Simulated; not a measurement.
W3O2: single-point calculation

- system: W3O2 (R-3m, 5 atoms in the cell)
- method: DFT PBE, scalar-relativistic, plane waves, PAW, spin-polarised

The structure was made by swapping elements on the sites of another compound; it need not be a known phase. It belongs to a series of runs on one base structure; here: anti-tetradymite type (R-3m, No. 166). Figures and captions count atoms from 1; the log counts them from 0 in places.

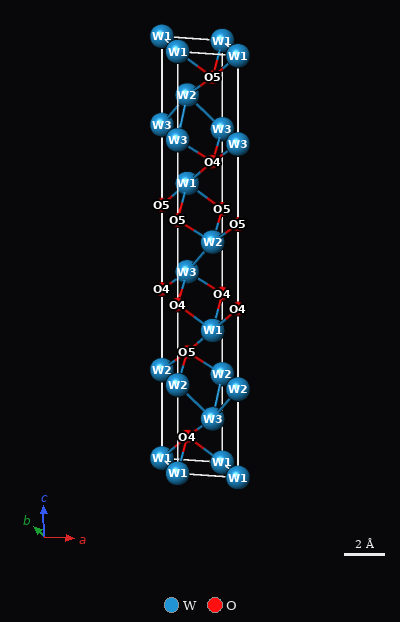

Figure 1. The input geometry (ball-and-stick view of the cell 3 times as large as that of the calculation, set on its symmetry axes, seen slightly off an axis; atoms are numbered from 1 in the order of the input).

### Input file
```yaml
crystal:
  lattice:
    - [1.5857678247, 0.9155434805, 7.3508382572]
    - [-1.5857678247, 0.9155434805, 7.3508382572]
    - [0.0, -1.8310869609, 7.3508382572]
  atoms:
    - { symbol: W, position: [0.0, 0.0, 0.0] }
    - { symbol: W, position: [0.2095, 0.2095, 0.2095] }
    - { symbol: W, position: [0.7905, 0.7905, 0.7905] }
    - { symbol: O, position: [0.4, 0.4, 0.4] }
    - { symbol: O, position: [0.6, 0.6, 0.6] }
basis:
  ecutwfc: 420
kpoints:
  mp_grid: { grid: [6, 6, 6] }
hamiltonian:
  xc: pbe
scf:
  occupations: { method: gaussian, width: 0.1 }
  lower_state_search: "off"
output:
  forces: true
  stress: true
  eigenvalues: true
  populations: true
magnetization:
  spin_polarized: true
```

Run on 1 thread of AMD EPYC (Zen 3), 192 GiB of memory available, shared host.

Command:
```bash
dft run input.yaml --threads 1 --pin off --max-ram 2560MiB --backend cpu --events-out ev --progress --plain --runs-dir out
```

### The program's output
```
basis.fft_grid_basis auto: the FFT boxes are laid along the combinations [[1, 0, -1], [0, 1, -1], [0, 0, 1]] of the cell's own vectors, 3.172, 3.172 and 7.575 Å long. The dense box has 24×24×54 points. Along the cell's own vectors, as sized, it would have 54×54×54, 5.06 times as many. Of the 12 symmetry operations that the crystal satisfies within crystal.symmetry.tolerance (time reversal apart; of a slab, those that keep its plane) the dense box along the cell's own vectors carries 12, and the one as laid loses 8 of those. basis.fft_grid_basis: typed keeps the cell's own vectors: state it where this run's energies or levels are differenced outside the engine with another run's, or held beside a run that keeps those vectors.
band count auto-derived: 38 (N_el = 54.0; filled up to band 27; 33 by the electrons, moments and atoms)
Engine: dft, x86_64-unknown-linux-gnu
Pseudopotentials: kind: paw
Pseudopotential: W, paw, valence charge 14, recommended cutoff 420 eV (normal), W.paw
Pseudopotential: O, paw, valence charge 6, recommended cutoff 420 eV (normal), O.paw
Functional definition: PBE
  parameter kappa = 0.804
  parameter beta = 0.06672455060314922
  exchange = pbe_x(kappa = kappa, mu = beta*pi^2/3)
  correlation = pbe_c(beta = beta)
Crystal: 5 atoms, lattice volume = 64.033 Å³
Basis set: ecut = 420 eV, 1255 PW (Γ), FFT grids on a1−a3, a2−a3, a3, exchange–correlation on 48×48×108 points (8 copies of the dense FFT grid, shifted against one another)
Bands: 38, of which v1, the nominal top of the filled ones, is band 27 counted from 1 (26 counted from 0)
Symmetry: 12 space group operations
Space group: R-3m (ITA 166), of the structure as read, at distance tolerance 4.0e-5 Å
k-points: 32 of 216
Non-local potential: W, projectors of the file, l = 0: 3, l = 1: 2, l = 2: 2, l = 3: 1
Non-local potential: O, projectors of the file, l = 0: 2, l = 1: 2, l = 2: 1
PAW form: soft (Blöchl's): semilocal exchange-correlation on the pseudo side does not see the compensation charge
PAW one-centre angular grid: W, 590 points (default); XC on 64 Gauss nodes
PAW one-centre angular grid: O, 110 points (default); XC on 64 Gauss nodes
Initial density: superposition of atomic densities (chi_scale 0.1, normalization cell, long waves kept (reshape's long-wave potential 0.56 eV rms))
Initial wavefunctions: pseudopotential atomic-orbital guess
Functional: x = pbe(κ = 0.804, μ = 0.2195149727645171), c = pbe(β = 0.06672455060314922)
SCF iter   1: F=—  HF=-32290.776888 eV  |F-HF|=—  |Δ(HF+E_count)|=         —  Δρ=7.36e-2 (↑7.36e-2 ↓7.36e-2)  dr2=1.10e2  dr2_m=0.00e0  M=0.000 μB ∫|m|=0.000 μB  β_m=0.30  ethr=3.10e-3  ⟨swp⟩=6.0  Hψ=5239  notcnv=0  defer=3
preconditioner: auto → Kerker (q_TF=auto, 2.652 Å⁻¹)  [metal: Δε(μ)=0.031 eV  Ē_g=9.626 eV  σ=0.100 eV  W_gap=0.17  n_scr=24 (ndim 8)  ℏωp=25.4 eV  f_vac=0.000  D(μ)=2.82/eV (n_scr^D=30)]
spin=Collinear: Kerker preconditioning applied to the charge; magnetization (m = ρ↑ − ρ↓) channel mixes plain (no charge-response kernel on spin).
SCF iter   2: F=—  HF=-32285.648989 eV  |F-HF|=—  |Δ(HF+E_count)|=    5.13e0  Δρ=3.65e-2 (↑3.65e-2 ↓3.65e-2)  dr2=2.26e1  dr2_m=0.00e0  M=0.000 μB ∫|m|=0.000 μB  β_m=0.40  ethr=3.10e-3  ⟨swp⟩=2.4  Hψ=1946  notcnv=0  defer=83
SCF iter   3: F=—  HF=-32283.962106 eV  |F-HF|=—  |Δ(HF+E_count)|=    1.69e0  Δρ=2.15e-2 (↑2.15e-2 ↓2.15e-2)  dr2=3.06e0  dr2_m=0.00e0  M=0.000 μB ∫|m|=0.000 μB  β_m=0.66  ethr=3.10e-3  ⟨swp⟩=2.1  Hψ=1961  notcnv=0  defer=81
SCF iter   4: F=—  HF=-32278.579814 eV  |F-HF|=—  |Δ(HF+E_count)|=    5.38e0  Δρ=6.89e-2 (↑6.89e-2 ↓6.84e-2)  dr2=4.68e-1  dr2_m=2.68e0  M=6.233 μB ∫|m|=6.233 μB  ethr=3.10e-3  ⟨swp⟩=2.6  Hψ=2137  notcnv=0  defer=79
Mixer restart at iter 4: flushing history
SCF iter   5: F=—  HF=-32282.174837 eV  |F-HF|=—  |Δ(HF+E_count)|=         —  Δρ=4.19e-2 (↑4.19e-2 ↓3.98e-2)  dr2=9.49e-1  dr2_m=9.39e-1  M=2.456 μB ∫|m|=2.462 μB  β_m=0.66  ethr=8.67e-4  ⟨swp⟩=3.7  Hψ=5453  notcnv=0  defer=158
SCF iter   6: F=—  HF=-32282.821837 eV  |F-HF|=—  |Δ(HF+E_count)|=   6.47e-1  Δρ=2.62e-2 (↑2.53e-2 ↓2.62e-2)  dr2=4.50e-1  dr2_m=3.59e-1  M=1.419 μB ∫|m|=1.431 μB  β_m=0.83  ethr=8.67e-4  ⟨swp⟩=2.1  Hψ=3362  notcnv=0  defer=161
SCF iter   7: F=—  HF=-32283.150347 eV  |F-HF|=—  |Δ(HF+E_count)|=   3.29e-1  Δρ=1.67e-2 (↑1.67e-2 ↓1.23e-2)  dr2=6.12e-1  dr2_m=9.94e-2  M=0.766 μB ∫|m|=0.776 μB  β_m=0.91  ethr=8.34e-4  ⟨swp⟩=2.2  Hψ=3329  notcnv=0  defer=168
SCF iter   8: F=—  HF=-32283.253612 eV  |F-HF|=—  |Δ(HF+E_count)|=   1.03e-1  Δρ=4.34e-3 (↑4.34e-3 ↓4.31e-3)  dr2=2.30e-2  dr2_m=4.42e-3  M=0.050 μB ∫|m|=0.119 μB  β_m=0.87  ethr=8.34e-4  ⟨swp⟩=2.0  Hψ=3272  notcnv=0  defer=155
SCF iter   9: F=—  HF=-32283.254486 eV  |F-HF|=—  |Δ(HF+E_count)|=   8.74e-4  Δρ=2.72e-3 (↑2.72e-3 ↓2.13e-3)  dr2=7.73e-3  dr2_m=1.53e-3  M=0.021 μB ∫|m|=0.071 μB  β_m=0.88  ethr=4.27e-5  ⟨swp⟩=2.0  Hψ=3555  notcnv=0  defer=155
Mixer restart at iter 9: flushing history
SCF iter  10: F=—  HF=-32283.255320 eV  |F-HF|=—  |Δ(HF+E_count)|=         —  Δρ=4.33e-4 (↑4.33e-4 ↓4.33e-4)  dr2=3.99e-4  dr2_m=0.00e0  M=0.000 μB ∫|m|=0.000 μB  β_m=0.88  ethr=1.43e-5  ⟨swp⟩=5.3  Hψ=3150  notcnv=0  defer=64
SCF iter  11: F=—  HF=-32283.255323 eV  |F-HF|=—  |Δ(HF+E_count)|=   3.08e-6  Δρ=4.20e-4 (↑4.20e-4 ↓4.20e-4)  dr2=5.23e-4  dr2_m=0.00e0  M=0.000 μB ∫|m|=0.000 μB  β_m=0.88  ethr=7.39e-7  ⟨swp⟩=2.0  Hψ=1956  notcnv=0  defer=67
SCF iter  12: F=—  HF=-32283.255250 eV  |F-HF|=—  |Δ(HF+E_count)|=   7.32e-5  Δρ=1.08e-4 (↑1.08e-4 ↓1.08e-4)  dr2=3.61e-5  dr2_m=0.00e0  M=0.000 μB ∫|m|=0.000 μB  β_m=0.94  ethr=7.39e-7  ⟨swp⟩=1.9  Hψ=1303  notcnv=0  defer=67
SCF iter  13: F=—  HF=-32283.255239 eV  |F-HF|=—  |Δ(HF+E_count)|=   1.03e-5  Δρ=3.20e-5 (↑3.20e-5 ↓3.20e-5)  dr2=4.86e-6  dr2_m=0.00e0  M=0.000 μB ∫|m|=0.000 μB  β_m=0.97  ethr=6.69e-8  ⟨swp⟩=1.8  Hψ=1283  notcnv=0  defer=67
SCF iter  14: F=—  HF=-32283.255239 eV  |F-HF|=—  |Δ(HF+E_count)|=   4.38e-7  Δρ=1.09e-5 (↑1.09e-5 ↓1.09e-5)  dr2=2.66e-7  dr2_m=0.00e0  M=0.000 μB ∫|m|=0.000 μB  β_m=0.77  ethr=9.00e-9  ⟨swp⟩=1.4  Hψ=1153  notcnv=0  defer=67
SCF iter  15: F=-32283.255239 eV  HF=-32283.255239 eV  |F-HF|=1.32e-8  |Δ(HF+E_count)|=   4.39e-8  Δρ=1.32e-6 (↑1.32e-6 ↓1.32e-6)  dr2=1.57e-8  dr2_m=0.00e0  M=0.000 μB ∫|m|=0.000 μB  ethr=1.85e-10  ⟨swp⟩=9.3  Hψ=4225  notcnv=0
SCF 1 converged in 15 iterations: F = -32283.255239 eV  dr2 = 1.57e-8
  greatest PAW one-centre occupation: 0.999 electrons in one spin orbital (limit 2), on the W atom at site 2 (counted from 0), in its partial waves of l = 0
```

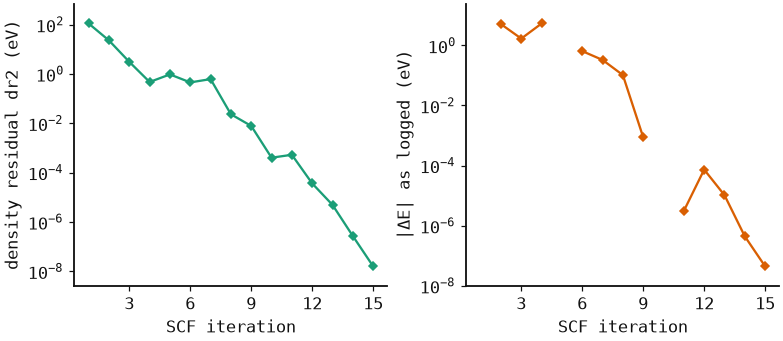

Figure 2. Convergence of the self-consistent field: density residual dr2 and size of the energy change against the SCF iteration. The residual comes down, with one marked jump up, by a factor of about 2, at step 5.

```
SCF converged after 15 iterations
Magnetization: 0.0000 μB (27.0000 up, 27.0000 down)
Absolute magnetization: 0.0000 μB (∫|ρ↑−ρ↓|)
Spin contamination: 0.0000 ħ² per cell (⟨S²⟩ above its minimum at these occupations)
Per-site moments (μB) at R_I (Å): [(0.0, 0.9686526260585695), (0.0, 0.9170279682447184), (0.0, 0.9170279682447188), (0.0, 0.9170279682447188), (0.0, 0.9170279682447184)]
Free energy (F): -32283.255239 eV
Harris-Foulkes:  -32283.255239 eV  (|F-HF|=1.32e-8)
Internal energy: -32283.239129 eV  (E = F + TS)
E sigma→0 (E₀):  -32283.247184 eV
Entropy (-TS):   -0.016110 eV (-3.222 meV/atom)
Fermi energy:    19.884454 eV
--- Per-component energies (eV) ---
  E_band       = -298.048351
  E_kinetic    = 1695.950321
  E_local      = -2488.785972  (includes V_loc(G=0)·N_el)
  E_nonlocal   = 102.084102
  E_hartree    = 869.025368
  E_xc         = -943.717600
  E_vxc        = -898.822835  (∫ρ·V_xc dr)
  E_paw        = -26003.644532  (= ΣΔE_a)
  E_vpaw       = -446.529916  (= ΣTr[D̂ρ^β])
  E_aug_tail   = 0.004583  (compensation charges beyond the density's cutoff)
  E_ewald      = -5514.155399
  E_smearing   = -0.016110  (= −TS)
  E_closure    = 0.000000  (closes the sum)
  Σ components = -32283.255239   (vs F -32283.255239, Δ=0.00e0)
--- Forces (eV/Å), atoms counted from 1 ---
  atom   1  W      0.00000000     0.00000000     0.00000000
  atom   2  W     -0.00000000    -0.00000000    -1.13066382
  atom   3  W      0.00000000     0.00000000     1.13066382
  atom   4  O     -0.00000000    -0.00000000    -1.76509189
  atom   5  O      0.00000000     0.00000000     1.76509189
  max |Σ_I F_I| component: 4.44e-16 eV/Å
--- Stress (GPa, compression-positive) ---
      -10.618439       0.000000       0.000000
        0.000000     -10.618439       0.000000
        0.000000       0.000000       1.636466
  P = ⅓ Tr σ = -6.5335 GPa (-65.335 kbar)
--- Band table (eV; the first three rows and the last of 64) ---
  k-point 0 ↑: bands = ["-55.5213", "-55.0704", "-54.9307", "-19.8860", "-19.6655", "-19.5361", "-19.5361", "-19.2784", "-19.2784", "-18.9958", "-18.9958", "-18.8223", "-1.9098", "-1.4138", "9.9731", "11.9201", "12.3977", "12.3977", "13.2678", "13.2678", "14.2859", "16.8643", "17.4912", "17.8431", "17.8431", "17.9944", "17.9944", "18.5623", "18.5623", "20.0350", "20.9665", "20.9847", "20.9847", "21.2766", "21.6465", "21.6465", "23.4443", "23.4443"]
  k-point 1 ↑: bands = ["-55.5171", "-55.0578", "-54.9346", "-19.8744", "-19.6670", "-19.5987", "-19.5554", "-19.4042", "-19.3169", "-19.0488", "-18.9967", "-18.8011", "-1.7297", "-1.4089", "10.5346", "11.8425", "11.9242", "12.3973", "12.5344", "13.0188", "15.3637", "15.9582", "16.7765", "17.7458", "18.3191", "18.6895", "18.7497", "19.4861", "19.5605", "19.8527", "20.0163", "20.5146", "20.9181", "21.0460", "21.2673", "23.6391", "24.1183", "24.8282"]
  k-point 2 ↑: bands = ["-55.5088", "-55.0279", "-54.9472", "-19.8543", "-19.7867", "-19.6635", "-19.5977", "-19.5936", "-19.3878", "-19.0733", "-19.0041", "-18.8282", "-1.4478", "-1.3351", "10.6270", "11.4226", "11.8821", "12.1191", "12.4195", "12.9123", "15.3431", "16.0942", "16.5756", "17.3979", "18.4297", "19.5367", "19.9355", "20.0046", "20.3180", "20.5959", "20.7502", "21.2307", "21.5503", "21.7636", "22.2035", "24.5404", "25.4100", "26.2149"]
  k-point 31 ↓: bands = ["-55.5213", "-55.0705", "-54.9307", "-19.9260", "-19.6082", "-19.5364", "-19.5364", "-19.2779", "-19.2779", "-18.9960", "-18.9960", "-18.8400", "-1.8314", "-1.4973", "10.3192", "11.1887", "12.5791", "12.5791", "13.0025", "13.0025", "15.6637", "15.9178", "17.3960", "17.3960", "17.9229", "18.9235", "18.9613", "18.9613", "19.2496", "19.2496", "19.8571", "20.1541", "20.1541", "20.5300", "20.5300", "23.9677", "24.3882", "24.3882"]
--- Löwdin populations: 5 sites ---
  site symbol       q [e]    m [muB]
     0      W     13.3618     0.0000
     1      W     13.4593     0.0000
     2      W     13.4593     0.0000
     3      O      6.6879     0.0000
     4      O      6.6879     0.0000
  spilling = 0.006365 (of n_electrons = 54.000000)
```

### File populations.tsv
```
# site	symbol	l	j	q_up	q_dn
# orbitals = lowdin
# n_electrons = 54.000000
# spilling = 0.006365
0	W	0_5S	-	0.992426	0.992426
0	W	0_6S	-	0.303372	0.303372
0	W	1_5P	-	2.996590	2.996590
0	W	2_5D	-	2.388505	2.388505
1	W	0_5S	-	0.985361	0.985361
1	W	0_6S	-	0.375713	0.375713
1	W	1_5P	-	2.992502	2.992502
1	W	2_5D	-	2.376091	2.376091
2	W	0_5S	-	0.985361	0.985361
2	W	0_6S	-	0.375713	0.375713
2	W	1_5P	-	2.992502	2.992502
2	W	2_5D	-	2.376091	2.376091
3	O	0_2S	-	0.899708	0.899708
3	O	1_2P	-	2.444248	2.444248
4	O	0_2S	-	0.899708	0.899708
4	O	1_2P	-	2.444248	2.444248
```

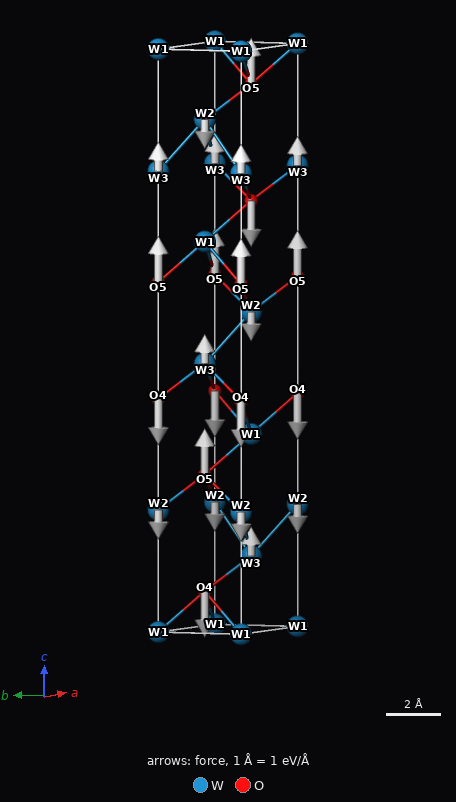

Figure 3. Forces on the atoms as white arrows (ball-and-stick view of the cell 3 times as large as that of the calculation, set on its symmetry axes, seen at an oblique angle; atoms are numbered from 1 in the order of the input). The largest act on O4, O5 (1.77 eV/Å); W2, W3 (1.13 eV/Å). The geometry is not a stationary point of this energy.

### Key numbers

| quantity | value |
| --- | --- |
| outcome | converged |
| space group (tolerance 0.01 Å) | R-3m (166) |
| electrons treated | 54 |
| free energy | −32283.2552 eV |
| Fermi energy | 19.884 eV |
| gap on the k-point mesh | none (metallic) |
| net moment of the cell | 0.00 μB |
| integrated absolute moment | 0.00 μB |
| pressure | −6.53 GPa |
| largest force (length of the vector) | 1.765 eV/Å |
| wall time | 14 s |
| peak memory | 0.45 GiB |

### Notes

The program warns: spin is on but no starting moments are given. Spin–orbit coupling is left out, which matters for W.
